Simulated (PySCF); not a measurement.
**CH5Ga (GaH2Me): a chain of runs**

Wanted: a saddle-point search (HF/pcseg-1), then the energy, then the energy (UM06-HF-D3(0)/def2-SVPD) of CH5Ga (GaH2Me). 

Program for the calculation: PySCF 2.14.0.

### Step 1. The structure to begin with

CH5Ga: 7 atoms, total charge 0, spin state singlet. SMILES: `[H][Ga]([H])[CH3]`. The run starts from this shape.

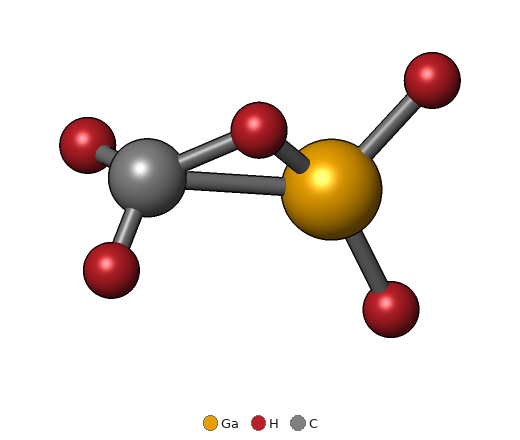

The structure, seen from a chosen angle (gallium amber, hydrogen red, carbon grey).

### Step 2. A transition-state search at HF/pcseg-1 (run 1)

run.py

```python
from pyscf import gto
from pyscf.geomopt.geometric_solver import kernel as optimise

mol = gto.M(
    atom=[
    ('Ga', (0.530950, 0.929410, 0.001880)),
    ('H', (2.107200, 1.037040, 0.032620)),
    ('H', (-0.161530, 2.348530, -0.037430)),
    ('C', (-0.472660, -0.822080, 0.002660)),
    ('H', (-0.574060, -1.221230, -1.011230)),
    ('H', (-0.639415, 0.436902, 0.338045)),
    ('H', (0.050570, -1.574990, 0.600500)),
],
    max_memory=1860,
    charge=0,
    verbose=3,
    basis='pcseg-1',
)

calc0 = mol.RHF()
converged, mol_eq = optimise(calc0, maxsteps=60, transition=True, hessian=True)
print('converged:', converged)
print(mol_eq.tostring())

calc0.reset(mol_eq)
mol = mol_eq
calc0.kernel()
e_tot = calc0.e_tot
print('E = %.10f Eh' % e_tot)
```

Launch:

```sh
$ OMP_NUM_THREADS=1 python run.py
```

The program printed:

```text
converged SCF energy = -1963.53948405897

[... 41 lines left out ...]
> Convergence Criteria:
[... 53 lines left out ...]
Step    0 : Gradient = 1.186e-01/2.302e-01 (rms/max) Energy = -1963.5394840590
[... 221 lines left out ...]
converged SCF energy = -1963.62786484496
[... 233 lines left out ...]
converged SCF energy = -1963.62814559583
[... 234 lines left out ...]
converged SCF energy = -1963.62680676812
[... 233 lines left out ...]
converged SCF energy = -1963.61772009661
[... 233 lines left out ...]
converged SCF energy = -1963.59600658091
[... 233 lines left out ...]
converged SCF energy = -1963.58818565506
[... 171 lines left out ...]
Geometry optimization failed to converge in 60 iterations
[... 8 lines left out ...]
converged SCF energy = -1963.58897140332
E = -1963.5889714033 Eh
```

It took 5.1 min on 1 thread of Arm Neoverse V1, shared host; peak memory 0.16 GiB.

The iterations ended before the threshold was met.

### Step 3. A single-point energy at HF/pcseg-1 (run 4)

input.py

```python
from pyscf import gto, scf

system = gto.M(
    atom=[
    ('Ga', (0.530950, 0.929410, 0.001880)),
    ('H', (2.107200, 1.037040, 0.032620)),
    ('H', (-0.161530, 2.348530, -0.037430)),
    ('C', (-0.472660, -0.822080, 0.002660)),
    ('H', (-0.574060, -1.221230, -1.011230)),
    ('H', (-1.480470, -0.696670, 0.410990)),
    ('H', (0.050570, -1.574990, 0.600500)),
],
    spin=0,
    verbose=3,
    max_memory=1860,
    charge=0,
    basis='pcseg-1',
)

mf = scf.RHF(system)
mf.kernel()

energy = mf.e_tot
print('Final energy', energy)
```

Launch:

```sh
$ OMP_NUM_THREADS=1 python input.py
```

The program printed:

```text
converged SCF energy = -1963.73554309516
Final energy -1963.7355430951618
```

Run time: 1.2 s. Hardware: 1 thread of Arm Neoverse V1, shared host; peak memory 0.12 GiB.

### Step 4. A single-point energy at UM06-HF-D3(0)/def2-SVPD (sfX2C) (run 6)

mol.xyz

```xyz
7

Ga     0.530950     0.929410     0.001880
H      2.107200     1.037040     0.032620
H     -0.161530     2.348530    -0.037430
C     -0.472660    -0.822080     0.002660
H     -0.574060    -1.221230    -1.011230
H     -1.480470    -0.696670     0.410990
H      0.050570    -1.574990     0.600500
```

calc.py

```python
from pyscf import gto, dft

mol = gto.Mole()
mol.atom = 'mol.xyz'
mol.max_memory = 1860
mol.spin = 0
mol.basis = 'def2-svpd'
mol.charge = 0
mol.verbose = 4
mol.build()

ks = dft.UKS(mol)
ks.xc = 'm06-hf'
ks = ks.x2c()
ks.disp = 'd3zero'
ks.kernel()
for _ in range(3):
    mo, _, stable, _ = ks.stability(return_status=True)
    if stable:
        break
    ks.kernel(ks.make_rdm1(mo, ks.mo_occ))

energy = ks.e_tot
print('E(%s) = %.9f' % ('M06-HF', energy))
```

Launch:

```sh
$ OMP_NUM_THREADS=1 python calc.py
```

The program printed:

```text
PySCF version 2.14.0

[... 104 lines left out ...]
converged SCF energy = -1980.78115401666  <S^2> = 1.5926105e-10  2S+1 = 1
[... 2 lines left out ...]
E(M06-HF) = -1980.781154017
```

Run time: 3.3 min. Hardware: 1 thread of Arm Neoverse V1, shared host; peak memory 0.69 GiB.

### Step 5. Results

```
                                         quantity                      value
                  run 4, HF/pcseg-1: total energy             -1963.73554 Eh
                 run 4, HF/pcseg-1: dipole moment                     0.84 D
                   run 4, HF/pcseg-1: HOMO energy                  -11.07 eV
                   run 4, HF/pcseg-1: LUMO energy                    1.26 eV
                 run 4, HF/pcseg-1: HOMO–LUMO gap                   12.33 eV
     run 6, UM06-HF-D3(0)/def2-SVPD: total energy             -1980.78115 Eh
    run 6, UM06-HF-D3(0)/def2-SVPD: dipole moment                     0.98 D
      run 6, UM06-HF-D3(0)/def2-SVPD: HOMO energy                  -11.05 eV
      run 6, UM06-HF-D3(0)/def2-SVPD: LUMO energy                    0.00 eV
    run 6, UM06-HF-D3(0)/def2-SVPD: HOMO–LUMO gap                   11.06 eV
run 6, UM06-HF-D3(0)/def2-SVPD: dispersion energy               -0.27 kJ/mol
                                run 1, HF/pcseg-1  no result (not converged)
```

What this shows: Mulliken charges (run 4, HF/pcseg-1) run from -0.63 on C4 to +0.54 on Ga1. Mulliken charges (run 6, UM06-HF-D3(0)/def2-SVPD) run from -0.41 on C4 to +0.24 on Ga1; in a basis this large or diffuse they mean little. The basis (run 6, UM06-HF-D3(0)/def2-SVPD) was contracted for non-relativistic atoms, which limits what the relativistic Hamiltonian can do in the core. 1 of the 3 runs did not end normally.
